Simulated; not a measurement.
# Geometry relaxation, with input and output: CsIrO₂

System: CsIrO₂ (4 atoms in the cell).
Method: DFT PBE, scalar-relativistic, plane waves, PAW, no spin polarisation.

The structure was made by a generator, so it may or may not be a known phase. Figures and captions count atoms from 1; the log counts them from 0 in places.

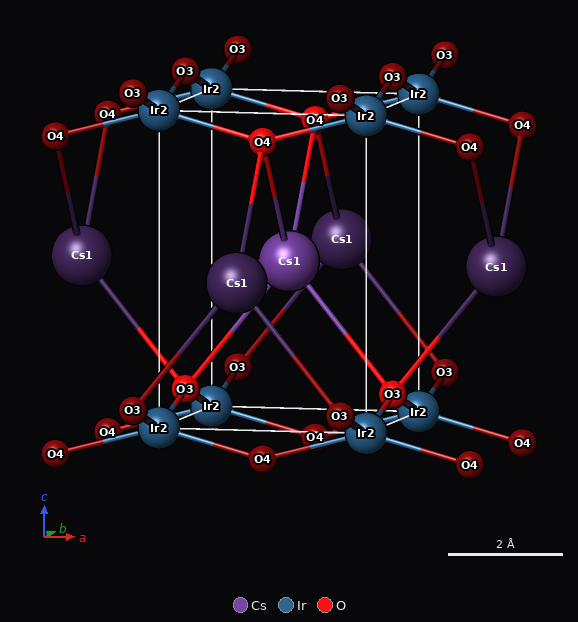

Fig. 1: The input geometry (ball-and-stick view of the cell of the calculation, seen slightly off an axis; neighbours outside the cell are drawn fainter; atoms are numbered from 1 in the order of the input). An atom can appear more than once, as a periodic image.

Summary

| quantity | value |
| --- | --- |
| outcome | converged |
| space group (tolerance 0.01 Å) | P-4m2 (115) |
| electrons treated | 38 |
| free energy | −18738.9552 eV |
| Fermi energy | 9.218 eV |
| gap on the k-point mesh | none (metallic) |
| pressure | −0.01 GPa |
| final volume | 80.35 Å³ |
| largest force (length of the vector) at the end | 0.001 eV/Å |
| final cell | a = 3.774 Å, b = 3.774 Å, c = 5.642 Å, α = 90.00°, β = 90.00°, γ = 90.00° |
| hardware | 1 thread of Arm Neoverse N1, 60 GiB of memory available, shared host |
| wall time | 3.4 min |
| peak memory | 0.5 GiB |

Remarks

Spin–orbit coupling is left out, which matters for Ir.

Input file
```yaml
crystal:
  lattice:
    - [3.7750802781, 0.0, 0.0]
    - [0.0, 3.7750802781, 0.0]
    - [0.0, 0.0, 5.6383972489]
  atoms:
    - { symbol: Cs, position: [0.5, 0.5, 0.5] }
    - { symbol: Ir, position: [0.0, 0.0, 0.0] }
    - { symbol: O, position: [0.0, 0.5, 0.0893834609] }
    - { symbol: O, position: [0.5, 0.0, 0.9106165391] }
basis:
  ecutwfc: 420
kpoints:
  mp_grid: { grid: [12, 12, 8] }
hamiltonian:
  xc: pbe
scf:
  occupations: { method: gaussian, width: 0.1 }
output:
  forces: true
  stress: true
  eigenvalues: true
  write_density: true
  write_potential: true
  elf: true
  volumetric_format: npy
relax:
  adjacent_minimum: "off"
  f_tol: 0.01
  max_steps: 80
  cell: { stress_tol: 0.05 }
```

Launched with:
```bash
dft run input.yaml --threads 1 --pin off --max-ram 2560MiB --backend cpu --events-out ev --progress --plain --runs-dir out
```

The program's output
```
Engine: dft, aarch64-unknown-linux-gnu
Pseudopotentials: kind: paw
Pseudopotential: Cs, paw, valence charge 9, recommended cutoff 420 eV (normal), Cs.paw
Pseudopotential: Ir, paw, valence charge 17, recommended cutoff 420 eV (normal), Ir.paw
Pseudopotential: O, paw, valence charge 6, recommended cutoff 420 eV (normal), O.paw
Functional definition: PBE
  parameter kappa = 0.804
  parameter beta = 0.06672455060314922
  exchange = pbe_x(kappa = kappa, mu = beta*pi^2/3)
  correlation = pbe_c(beta = beta)
Crystal: 4 atoms, lattice volume = 80.354 Å³
Basis set: ecut = 420 eV, 1547 PW (Γ), exchange–correlation on 54×54×80 points (8 copies of the dense FFT grid, shifted against one another)
Bands: 23, of which v1, the nominal top of the filled ones, is band 19 counted from 1 (18 counted from 0)
Symmetry: 8 space group operations
Space group: P-4m2 (ITA 115), of the structure as read, at distance tolerance 4.3e-5 Å
k-points: 140 of 1152 (time reversal used)
Non-local potential: Cs, projectors of the file, l = 0: 3, l = 1: 2, l = 2: 2, l = 3: 2
Non-local potential: Ir, projectors of the file, l = 0: 3, l = 1: 2, l = 2: 2, l = 3: 1
Non-local potential: O, projectors of the file, l = 0: 2, l = 1: 2, l = 2: 1
PAW form: soft (Blöchl's): semilocal exchange-correlation on the pseudo side does not see the compensation charge
PAW one-centre angular grid: Cs, 194 points (default); XC on 64 Gauss nodes
PAW one-centre angular grid: Ir, 590 points (default); XC on 64 Gauss nodes
PAW one-centre angular grid: O, 110 points (default); XC on 64 Gauss nodes
Initial density: superposition of atomic densities (neutral atoms: chi_scale 0, normalization atom), corrected by the library's trained network
Initial wavefunctions: pseudopotential atomic-orbital guess
Functional: x = pbe(κ = 0.804, μ = 0.2195149727645171), c = pbe(β = 0.06672455060314922)
SCF iter   1: F=—  HF=-18738.960542 eV  |F-HF|=—  |Δ(HF+E_count)|=         —  Δρ=1.07e-2  dr2=3.24e-2  ethr=1.77e-3  ⟨swp⟩=5.4  Hψ=14463  notcnv=0
preconditioner: auto → LDOS  [metal: Δε(μ)=0.020 eV  Ē_g=10.793 eV  σ=0.100 eV  W_gap=0.11  n_scr=20 (ndim 8)  ℏωp=22.7 eV  f_vac=0.033  D(μ)=1.31/eV (n_scr^D=6)  β→1.0]
SCF iter   2: F=—  HF=-18738.958316 eV  |F-HF|=—  |Δ(HF+E_count)|=   2.23e-3  Δρ=3.64e-3  dr2=1.12e-2  ethr=8.53e-5  ⟨swp⟩=2.0  Hψ=6784  notcnv=0
SCF iter   3: F=—  HF=-18738.955476 eV  |F-HF|=—  |Δ(HF+E_count)|=   2.84e-3  Δρ=1.26e-3  dr2=1.48e-3  ethr=2.95e-5  ⟨swp⟩=2.0  Hψ=5523  notcnv=0
SCF iter   4: F=—  HF=-18738.955060 eV  |F-HF|=—  |Δ(HF+E_count)|=   4.15e-4  Δρ=2.32e-4  dr2=4.83e-5  ethr=3.90e-6  ⟨swp⟩=2.4  Hψ=6080  notcnv=0
SCF iter   5: F=—  HF=-18738.954987 eV  |F-HF|=—  |Δ(HF+E_count)|=   7.32e-5  Δρ=3.82e-5  dr2=8.85e-7  ethr=1.27e-7  ⟨swp⟩=2.0  Hψ=4544  notcnv=0
SCF iter   6: F=-18738.954987 eV  HF=-18738.954987 eV  |F-HF|=7.35e-9  |Δ(HF+E_count)|=   5.70e-8  Δρ=4.62e-6  dr2=1.32e-8  ethr=2.63e-10  ⟨swp⟩=10.1  Hψ=23882  notcnv=0
SCF 1 converged in 6 iterations: F = -18738.954987 eV  dr2 = 1.32e-8
  greatest PAW one-centre occupation: 1.000 electrons in one spin orbital (limit 2), on the Ir atom at site 1 (counted from 0), in its partial waves of l = 0
relax step   1: F+E_penalty+E_count = -18738.95498721 eV  Δ(F+E_penalty+E_count) = +0.000e0 eV  max|allowed force component| = 3.544e-2 eV/Å  Δτ_max = 0.0000 Å  P = +0.029 GPa  Ω = 80.354 Å³  (6 SCF iters, dr2 threshold 1.00e-7 eV, accepted)
Crystal: 4 atoms, lattice volume = 80.258 Å³
Initial density: handed on by an earlier stage of this run
Initial wavefunctions: those handed on with the density
iter 1 solved again at ethr=4.75e-7 eV; its pass at ethr=3.10e-3 eV (dr2=1.81e-4 eV) is discarded
SCF iter   1: F=—  HF=-18738.955463 eV  |F-HF|=—  |Δ(HF+E_count)|=         —  Δρ=7.58e-4  dr2=1.86e-4  ethr=4.75e-7  ⟨swp⟩=2.3  Hψ=14346  notcnv=0
preconditioner: auto → LDOS  [metal: Δε(μ)=0.009 eV  Ē_g=10.803 eV  σ=0.100 eV  W_gap=0.05  n_scr=20 (ndim 8)  ℏωp=22.7 eV  f_vac=0.037  D(μ)=1.44/eV (n_scr^D=6)  β→1.0]
SCF iter   2: F=—  HF=-18738.955443 eV  |F-HF|=—  |Δ(HF+E_count)|=   2.00e-5  Δρ=3.55e-4  dr2=6.08e-5  ethr=4.75e-7  ⟨swp⟩=2.0  Hψ=5180  notcnv=0
SCF iter   3: F=—  HF=-18738.955357 eV  |F-HF|=—  |Δ(HF+E_count)|=   8.62e-5  Δρ=5.63e-5  dr2=1.73e-6  ethr=1.60e-7  ⟨swp⟩=2.0  Hψ=5178  notcnv=0
SCF iter   4: F=—  HF=-18738.955357 eV  |F-HF|=—  |Δ(HF+E_count)|=   3.50e-7  Δρ=1.20e-5  dr2=1.15e-7  ethr=4.54e-9  ⟨swp⟩=2.0  Hψ=5338  notcnv=0
SCF iter   5: F=-18738.955357 eV  HF=-18738.955357 eV  |F-HF|=8.00e-10  |Δ(HF+E_count)|=   1.50e-8  Δρ=2.21e-6  dr2=2.51e-9  ethr=2.07e-10  ⟨swp⟩=7.2  Hψ=18916  notcnv=0
SCF 2 converged in 5 iterations: F = -18738.955357 eV  dr2 = 2.51e-9
relax step   2: F+E_penalty+E_count = -18738.95535652 eV  Δ(F+E_penalty+E_count) = -3.693e-4 eV  max|allowed force component| = 6.703e-3 eV/Å  Δτ_max = 0.0049 Å  P = +0.070 GPa  Ω = 80.258 Å³  energy of the carried Pulay correction = +1.914e-4 eV  (5 SCF iters, dr2 threshold 7.85e-8 eV, accepted)
iter 1 solved again at ethr=1.09e-7 eV; its pass at ethr=3.10e-3 eV (dr2=4.16e-5 eV) is discarded
SCF iter   1: F=—  HF=-18738.955273 eV  |F-HF|=—  |Δ(HF+E_count)|=         —  Δρ=2.80e-4  dr2=5.25e-5  ethr=1.09e-7  ⟨swp⟩=2.0  Hψ=16026  notcnv=0
preconditioner: auto → LDOS  [metal: Δε(μ)=0.008 eV  Ē_g=10.799 eV  σ=0.100 eV  W_gap=0.05  n_scr=20 (ndim 8)  ℏωp=22.7 eV  f_vac=0.037  D(μ)=1.46/eV (n_scr^D=6)  β→1.0]
SCF iter   2: F=—  HF=-18738.955201 eV  |F-HF|=—  |Δ(HF+E_count)|=   7.20e-5  Δρ=1.61e-4  dr2=2.01e-5  ethr=1.09e-7  ⟨swp⟩=2.0  Hψ=5746  notcnv=0
SCF iter   3: F=—  HF=-18738.955195 eV  |F-HF|=—  |Δ(HF+E_count)|=   5.52e-6  Δρ=2.11e-5  dr2=3.52e-7  ethr=5.30e-8  ⟨swp⟩=2.0  Hψ=4471  notcnv=0
SCF iter   4: F=—  HF=-18738.955197 eV  |F-HF|=—  |Δ(HF+E_count)|=   1.02e-6  Δρ=7.05e-6  dr2=2.50e-8  ethr=9.26e-10  ⟨swp⟩=2.0  Hψ=5234  notcnv=0
SCF iter   5: F=-18738.955197 eV  HF=-18738.955197 eV  |F-HF|=8.37e-11  |Δ(HF+E_count)|=  4.04e-10  Δρ=1.07e-6  dr2=6.35e-10  ethr=4.85e-11  ⟨swp⟩=7.0  Hψ=18397  notcnv=0
SCF 3 converged in 5 iterations: F = -18738.955197 eV  dr2 = 6.35e-10
relax step   3: F+E_penalty+E_count = -18738.95519652 eV  Δ(F+E_penalty+E_count) = +1.600e-4 eV  max|allowed force component| = 8.988e-4 eV/Å  Δτ_max = 0.0012 Å  P = -0.015 GPa  Ω = 80.354 Å³  energy of the carried Pulay correction = -1.200e-7 eV  (5 SCF iters, dr2 threshold 1.84e-8 eV, accepted)
Initial wavefunctions: pseudopotential atomic-orbital guess (no wavefunctions were taken with the density)
iter 1 solved again at ethr=2.69e-7 eV; its pass at ethr=3.10e-3 eV (dr2=1.02e-4 eV) is discarded
SCF iter   1: F=—  HF=-18738.955266 eV  |F-HF|=—  |Δ(HF+E_count)|=         —  Δρ=6.02e-6  dr2=5.89e-9  ethr=2.69e-7  ⟨swp⟩=3.0  Hψ=22696  notcnv=0
eigensolver tolerance schedule: the retry pair's looser diagonalisation over-reported the residual by 17370.56 of it (diagonalisation noise at an unbounded share of the residual, at the tolerance the schedule requests for it); recorded, not acted on — ethr = c·dr2/N_el stays at c = 1.0e-1
preconditioner: auto → LDOS  [metal: Δε(μ)=0.008 eV  Ē_g=10.800 eV  σ=0.100 eV  W_gap=0.05  n_scr=20 (ndim 8)  ℏωp=22.7 eV  f_vac=0.037  D(μ)=1.46/eV (n_scr^D=6)  β→1.0]
SCF iter   2: F=—  HF=-18738.955202 eV  |F-HF|=—  |Δ(HF+E_count)|=   6.46e-5  Δρ=5.39e-6  dr2=7.79e-9  ethr=1.55e-11  ⟨swp⟩=3.2  Hψ=8103  notcnv=0
SCF iter   3: F=—  HF=-18738.955202 eV  |F-HF|=—  |Δ(HF+E_count)|=   2.25e-9  Δρ=2.08e-6  dr2=8.05e-10  ethr=1.55e-11  ⟨swp⟩=2.4  Hψ=5319  notcnv=0
SCF iter   4: F=—  HF=-18738.955202 eV  |F-HF|=—  |Δ(HF+E_count)|=   1.48e-9  Δρ=8.68e-7  dr2=2.11e-10  ethr=2.12e-12  ⟨swp⟩=2.3  Hψ=4744  notcnv=0
SCF iter   5: F=-18738.955202 eV  HF=-18738.955202 eV  |F-HF|=7.28e-12  |Δ(HF+E_count)|=  1.75e-10  Δρ=1.16e-7  dr2=1.13e-11  ethr=1.00e-12  ⟨swp⟩=4.5  Hψ=15978  notcnv=0
SCF 4 converged in 5 iterations: F = -18738.955202 eV  dr2 = 1.13e-11
relax step   4: F+E_penalty+E_count = -18738.95520169 eV  Δ(F+E_penalty+E_count) = -5.166e-6 eV  max|allowed force component| = 9.190e-4 eV/Å  Δτ_max = 0.0000 Å  P = -0.015 GPa  Ω = 80.354 Å³  stress off target by 3.41e-2 GPa  SCF on the basis re-selected at this cell (its energy is not comparable with the rows above)  (5 SCF iters)
```

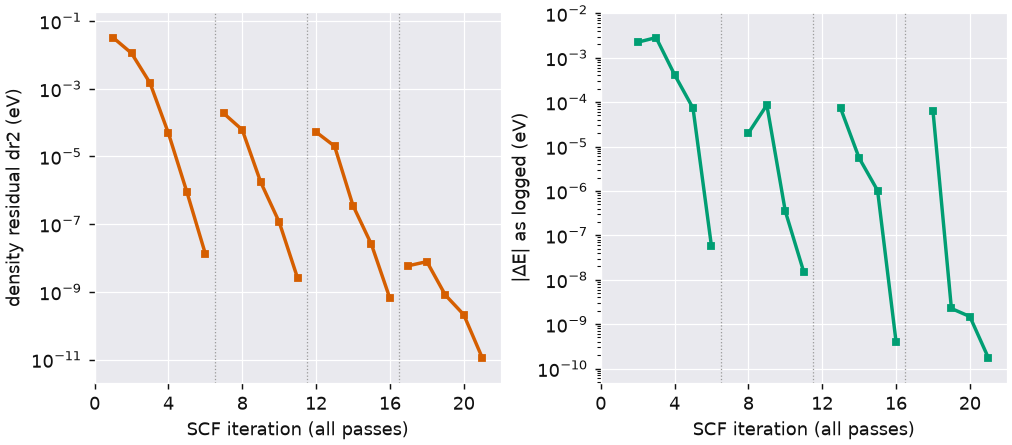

Fig. 2: Convergence of the self-consistent field: density residual dr2 and size of the energy change against the SCF iteration. The dotted lines part the SCF passes of the relaxation: geometry steps, rejected trials and re-solves on a re-selected basis. The passes take 6, 5, 5 and 5 iterations.

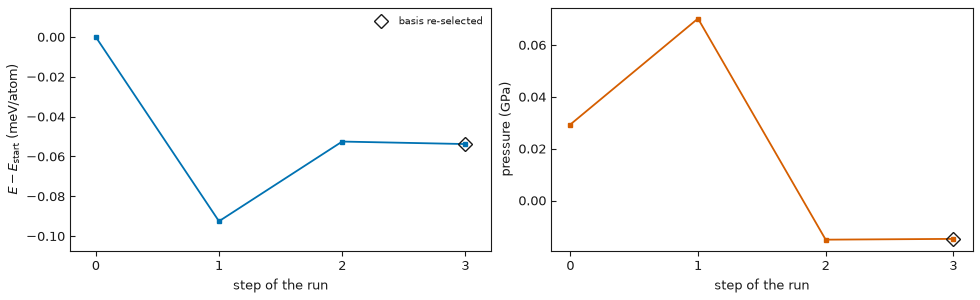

Fig. 3: Progress of the relaxation, step by step (the first geometry is step 0 here and step 1 in the log). The energy falls by 0.1 meV per atom in 2 geometry steps. Largest force component: 0.035 eV/Å at the start, 0.00092 eV/Å at the end. Pressure: 0.03 GPa at the start and −0.01 GPa at the end. The largest moves relative to the cell, 0.006 Å, are those of O3 and O4. Cs and Ir stay in place. The space group stays P-4m2 (No. 115). A last SCF at the same geometry on a re-selected plane-wave basis shifts the energy by next to nothing (0.0 meV per atom). (Atoms are counted from 1 in the order of the input.)

```
basis re-selected at this cell: Δ(F+E_penalty+E_count) = -5.166e-6 eV, ΔP = +0.000 GPa vs the last step (what re-selecting the basis moved, of the pressure what is left beyond the Pulay correction that the steps carried, after the strain that the cell walked since its last selection, with what the two solves' SCF thresholds leave and, on support functions, any second-order correction that the steps lacked; it is no measure of the basis error at this ecutwfc). This SCF's stress stands 3.41e-2 GPa from its target on what of the cell is left free (relax.cell.stress_tol is 5.00e-2 GPa) and its largest allowed force component is 9.19e-4 eV/Å (relax.f_tol is 1.00e-2 eV/Å): within both
SCF converged after 5 iterations
Free energy (F): -18738.955202 eV
Harris-Foulkes:  -18738.955202 eV  (|F-HF|=7.28e-12)
Internal energy: -18738.947904 eV  (E = F + TS)
E sigma→0 (E₀):  -18738.951553 eV
Entropy (-TS):   -0.007298 eV (-1.824 meV/atom)
Fermi energy:    9.218323 eV
--- Per-component energies (eV) ---
  E_band       = -372.662999
  E_kinetic    = 1110.729484
  E_local      = -3820.799596  (includes V_loc(G=0)·N_el)
  E_nonlocal   = 200.402433
  E_hartree    = 1535.565510
  E_xc         = -587.205271
  E_vxc        = -611.237700  (∫ρ·V_xc dr)
  E_paw        = -14605.426998  (= ΣΔE_a)
  E_vpaw       = -322.893802  (= ΣTr[D̂ρ^β])
  E_aug_tail   = 0.004931  (compensation charges beyond the density's cutoff)
  E_ewald      = -2572.218397
  E_smearing   = -0.007298  (= −TS)
  E_closure    = -0.000000  (closes the sum)
  Σ components = -18738.955202   (vs F -18738.955202, Δ=0.00e0)
--- Forces (eV/Å), atoms counted from 1 ---
  atom   1  Cs    -0.00000000     0.00000000    -0.00000000
  atom   2  Ir     0.00000000    -0.00000000     0.00000000
  atom   3  O     -0.00000000     0.00000000    -0.00091901
  atom   4  O     -0.00000000     0.00000000     0.00091901
  max |Σ_I F_I| component: 2.36e-16 eV/Å
--- Stress (GPa, compression-positive) ---
       -0.034106      -0.000000      -0.000000
       -0.000000      -0.034106       0.000000
       -0.000000       0.000000       0.023841
  P = ⅓ Tr σ = -0.0148 GPa (-0.148 kbar)
--- Band table (eV; the first three rows and the last of 140) ---
  k-point 0: bands = ["-83.4697", "-40.6874", "-40.6874", "-39.6677", "-12.7578", "-10.2450", "-9.7636", "0.2691", "1.1133", "1.1133", "3.3555", "3.3555", "4.4570", "4.8502", "5.6202", "5.6202", "6.6279", "8.0240", "9.7142", "9.7142", "10.9846", "11.6571", "12.4420"]
  k-point 1: bands = ["-83.4697", "-40.6874", "-40.6874", "-39.6678", "-12.7535", "-10.2624", "-9.7541", "0.3095", "1.1131", "1.1131", "3.3583", "3.3583", "4.4101", "4.8154", "5.6141", "5.6141", "6.6281", "8.0685", "9.7148", "9.7148", "10.9751", "11.5563", "12.5610"]
  k-point 2: bands = ["-83.4697", "-40.6874", "-40.6874", "-39.6677", "-12.7428", "-10.3022", "-9.7337", "0.4114", "1.1127", "1.1127", "3.3654", "3.3654", "4.2704", "4.7596", "5.5998", "5.5998", "6.6285", "8.1788", "9.7165", "9.7165", "10.8868", "11.4312", "12.7849"]
  k-point 139: bands = ["-83.4695", "-40.7044", "-40.7044", "-39.6662", "-12.3469", "-9.2843", "-9.2843", "-0.2116", "-0.2116", "0.4698", "1.2129", "1.4253", "3.0859", "4.8169", "4.8169", "6.7232", "7.3633", "8.6336", "8.6336", "9.8589", "10.4164", "13.7822", "13.9699"]
--- Relaxed structure (3 steps of the walk, 3 accepted, 1 SCFs on fresh bases) ---
  F+E_penalty+E_count = -18738.95520169 eV   max|allowed force component| = 9.190e-4 eV/Å   (the final SCF, on the basis selected at the relaxed cell)
  cell:  # Å, volume = 80.3542 Å³
    - [3.773803703415097, -1.0530379188117344e-35, -4.0436656082370596e-33]
    - [-1.0530379188117344e-35, 3.773803703415097, 0.0]
    - [-6.0395518403202094e-33, 0.0, 5.642216781114172]
  atoms:
    - { symbol: Cs, position: [0.5, 0.5, 0.49999999999999994] }
    - { symbol: Ir, position: [-3.507413721629871e-35, 3.434825707557706e-88, 7.691562865294902e-20] }
    - { symbol: O, position: [9.246817993387842e-35, 0.5, 0.0904698971697645] }
    - { symbol: O, position: [0.5, 4.0616938764097534e-69, 0.9095301028302354] }
```

Trajectory as extended XYZ (Å, eV, eV/Å), 4 frames, from step=1 to step=4
```
4
Lattice="3.7751 0.0000 0.0000 0.0000 3.7751 0.0000 0.0000 0.0000 5.6384" Properties=species:S:1:pos:R:3:forces:R:3 step=1 energy=-18738.95499 pressure_GPa=0.03
Cs    1.8875    1.8875    2.8192    0.0000   0.0000   0.0000
Ir    0.0000    0.0000    0.0000    0.0000   0.0000   0.0000
O     0.0000    1.8875    0.5040    0.0000   0.0000   0.0354
O     1.8875    0.0000    5.1344    0.0000   0.0000  -0.0354
4
Lattice="3.7736 0.0000 0.0000 0.0000 3.7736 0.0000 0.0000 0.0000 5.6360" Properties=species:S:1:pos:R:3:forces:R:3 step=2 energy=-18738.95536 pressure_GPa=0.07
Cs    1.8868    1.8868    2.8180    0.0000   0.0000   0.0000
Ir    0.0000    0.0000    0.0000    0.0000   0.0000   0.0000
O     0.0000    1.8868    0.5087    0.0000   0.0000   0.0067
O     1.8868    0.0000    5.1273    0.0000   0.0000  -0.0067
4
Lattice="3.7738 0.0000 0.0000 0.0000 3.7738 0.0000 0.0000 0.0000 5.6422" Properties=species:S:1:pos:R:3:forces:R:3 step=3 energy=-18738.95520 pressure_GPa=-0.02
Cs    1.8869    1.8869    2.8211    0.0000   0.0000   0.0000
Ir    0.0000    0.0000    0.0000    0.0000   0.0000   0.0000
O     0.0000    1.8869    0.5105    0.0000   0.0000  -0.0009
O     1.8869    0.0000    5.1318    0.0000   0.0000   0.0009
4
Lattice="3.7738 0.0000 0.0000 0.0000 3.7738 0.0000 0.0000 0.0000 5.6422" Properties=species:S:1:pos:R:3:forces:R:3 step=4 energy=-18738.95520 pressure_GPa=-0.01
Cs    1.8869    1.8869    2.8211    0.0000   0.0000   0.0000
Ir    0.0000    0.0000    0.0000    0.0000   0.0000   0.0000
O     0.0000    1.8869    0.5105    0.0000   0.0000  -0.0009
O     1.8869    0.0000    5.1318    0.0000   0.0000   0.0009
```

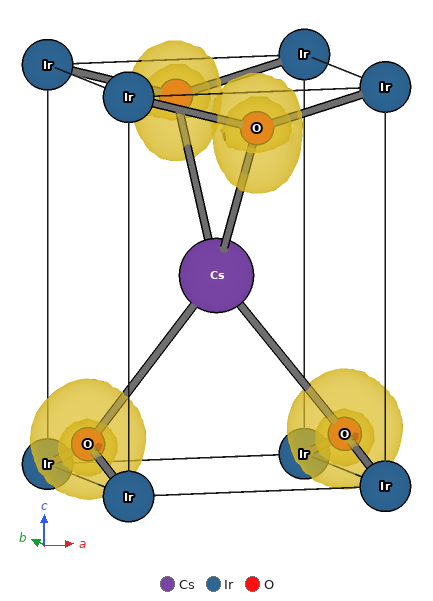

Fig. 4: Isosurface of the electron localisation function at 0.75 (yellow), seen slightly off an axis. Core shells and regions of very low density are left out. Sticks mark near contacts. The outline is the cell set on symmetry axes. Along the contacts the grid gives the following. Ir–O (1.95 Å): the ELF peaks at about 0.80 in the valence shell of O, 0.6 Å from its nucleus, and drops to about 0.25 between the two atoms (no shared pair; the contact is polar). Cs–O (2.98 Å): the ELF is about 0.10 at the midpoint; a polar contact without a shared pair, in a metal. The fields are those of the smooth PAW valence density.

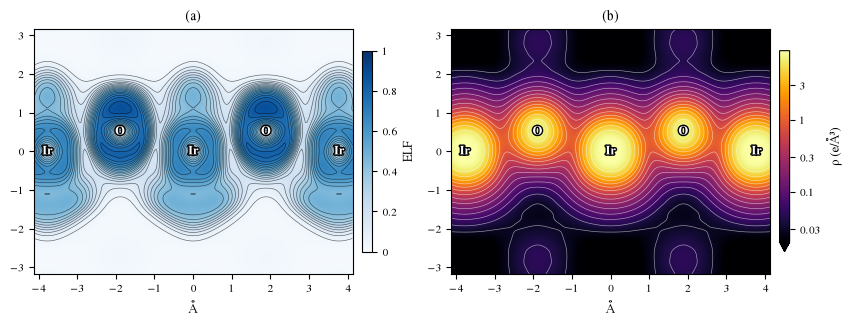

Fig. 5: (a) ELF; (b) valence pseudo-density on the (100) plane of the conventional cell. Ir–O (1.95 Å): the density is about 1 e/Å³ at the midpoint; the ELF peaks at about 0.80 in the valence shell of O, 0.6 Å from its nucleus, and drops to about 0.25 between the two atoms; no shared pair; the contact is polar. Away from the nuclei the density in this plane falls to 0.01 e/Å³ at its lowest. The strong features right at Ir lie inside the PAW spheres (semicore, d or f shells) and say nothing about bonding.
